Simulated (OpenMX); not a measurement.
The calculation's input:

```
System.CurrrentDirectory             ./
System.Name                          Bi
DATA.PATH                            ./DFT_DATA13
level.of.stdout                      1
level.of.fileout                     1
Species.Number                       1
<Definition.of.Atomic.Species
  Bi  Bi8.0-s3p2d2f1         Bi_PBE13
Definition.of.Atomic.Species>

Atoms.Number                         1
Atoms.SpeciesAndCoordinates.Unit     FRAC
<Atoms.SpeciesAndCoordinates
    1  Bi    0.0000000000    0.0000000000    0.2941200000   7.500  7.500     0.00    0.00    0.00    0.00  0  off
Atoms.SpeciesAndCoordinates>

Atoms.UnitVectors.Unit               Ang
<Atoms.UnitVectors
     3.3013800000    0.0000000000    0.0000000000
    -1.6506900000    2.8590800000    0.0000000000
     0.0000000000    0.0000000000   23.8000000000
Atoms.UnitVectors>

scf.XcType                           GGA-PBE
scf.SpinPolarization                 nc
scf.ElectronicTemperature            580.226
scf.energycutoff                     500.0
scf.maxIter                          100
scf.EigenvalueSolver                 band
scf.Kgrid                            5 5 1
scf.Mixing.Type                      rmm-diisk
scf.Init.Mixing.Weight               0.05
scf.Min.Mixing.Weight                0.001
scf.Max.Mixing.Weight                0.3
scf.Mixing.History                   25
scf.Mixing.StartPulay                8
scf.criterion                        1.0e-7
MD.Type                              nomd
Band.dispersion                      on
Band.Nkpath                          3
<Band.kpath
   29   0.000000  0.000000  0.000000    0.500000  0.000000  0.000000  G M
   17   0.500000  0.000000  0.000000    0.333333  0.333333  0.000000  M K
   34   0.333333  0.333333  0.000000    0.000000  0.000000  0.000000  K G
Band.kpath>
```

Launched as:

```sh
openmx Bi.dat -nt 1 > Bi.std
```

Method: OpenMX, Kohn-Sham DFT of a periodic cell, PBE, OpenMX 2013 PBE set.

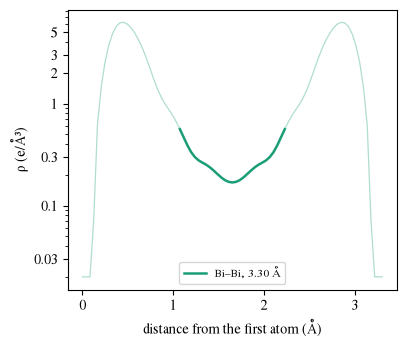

Bi. Valence electron density along straight lines between neighbouring atoms. Thin, pale parts lie inside the atomic spheres.

In a pseudopotential calculation such maps are meaningful between the atoms, not at the nuclei.

Q: What can be read from the curves?

A: Bi–Bi (3.30 Å): ρ is about 0.17 e/Å³ halfway.

The PBE band structure behind this took 88 s of wall time on one thread of Arm Neoverse V2. The host was shared, so the time is rough.
